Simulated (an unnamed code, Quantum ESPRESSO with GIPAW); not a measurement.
# What ²⁹Si NMR sees of each atom in ZnSi₁₁O₂₃ glass

Silicate glass of composition ZnSi₁₁O₂₃, as a cell of 35 atoms that classical molecular dynamics quenched from the melt and PBE relaxed. Each point is one Si atom, with its shielding from a GIPAW calculation (PBE, Quantum ESPRESSO), turned into a shift against tetramethylsilane by a line through measured crystals, and the mean angle at its bridging oxygens. Qⁿ stands for a tetrahedron with n bridging oxygens.

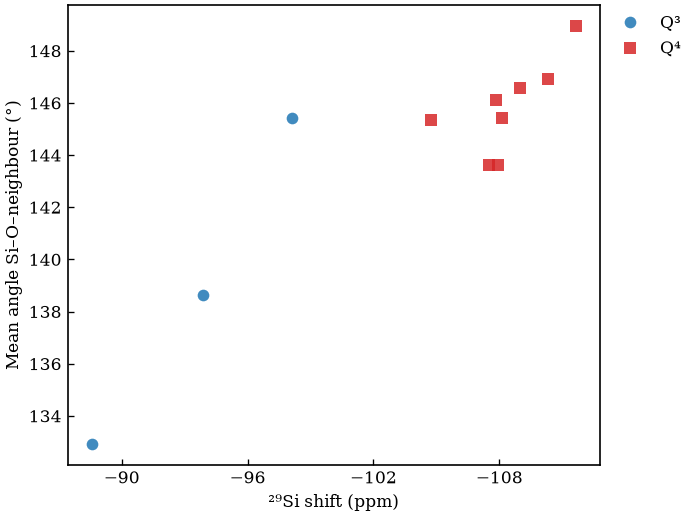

Q³ averages −93.5 ppm and Q⁴ −108.4 ppm. The two don't overlap on this axis. Within each kind the shift falls as the angle opens, by 0.77 ppm a degree (correlation −0.89). The cell is small and was quenched fast, so it shows how the kinds of atom differ, not how many of each a real glass holds.

Wall times in the study that this comes from, which may hold more runs than are used here (PBE, ZnSi11O23, 35 atoms), on shared hosts:

| program | run | k-mesh | cutoff | hardware | wall time |
| --- | --- | --- | --- | --- | --- |
| unnamed code | cell relaxation | 2×2×2 | 420 eV | 8 threads of Arm Neoverse V2 | 51 s |
| unnamed code | SCF and fields at the nuclei | 2×2×2 | 420 eV | 8 threads of Arm Neoverse V2 | 8.4 s |

Each time is that of one step. Some steps read the files of earlier runs, which need not all be listed here.

[This study's Quantum ESPRESSO runs used a patched development version (8.0dev).]
